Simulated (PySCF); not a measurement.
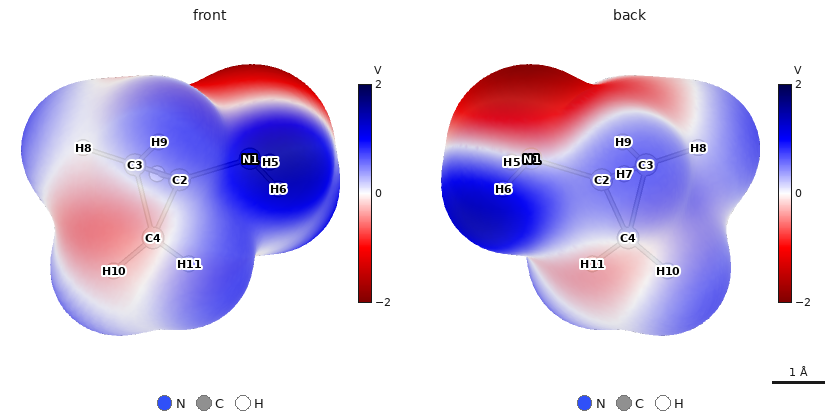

Figure. C$_{3}$H$_{7}$N (SMILES NC1CC1). The molecular electrostatic potential painted on the density surface at 0.002 e/bohr³, seen from the front and from behind; red is negative and blue positive.

Geometry: GFN2-xTB.

Method: PBE0/def2-SVPD, SCF density, gas phase (PySCF 2.14.0).

```xyz
11

N     1.4853    0.5199    0.3884
C     0.2433    0.4648   -0.3231
C    -1.0358    0.2737    0.4245
C    -0.5434   -0.8103   -0.4951
H     1.4639   -0.1010    1.1903
H     2.2555    0.2384   -0.2101
H     0.2393    1.1632   -1.1525
H    -1.8990    0.8492    0.1287
H    -0.9781    0.0971    1.4881
H    -1.0690   -0.9799   -1.4221
H    -0.1565   -1.7124   -0.0431
```

Describe the electrostatic potential map.

The most negative region (about −1.8 V, or −42 kcal/mol for a unit charge) lies over N1, the most positive (about +1.4 V, or +32 kcal/mol for a unit charge) over H5 and H6. N1 is a likely acceptor of a hydrogen bond.

How polar is the molecule by this calculation?

Its dipole moment is 1.18 D.

Time and hardware: the TDDFT PBE0/def2-SVPD run behind this (11 atoms in its input) took 8 s of wall time on one thread of Arm Neoverse V2, with a peak memory of 0.57 GiB. The host was shared with other jobs.
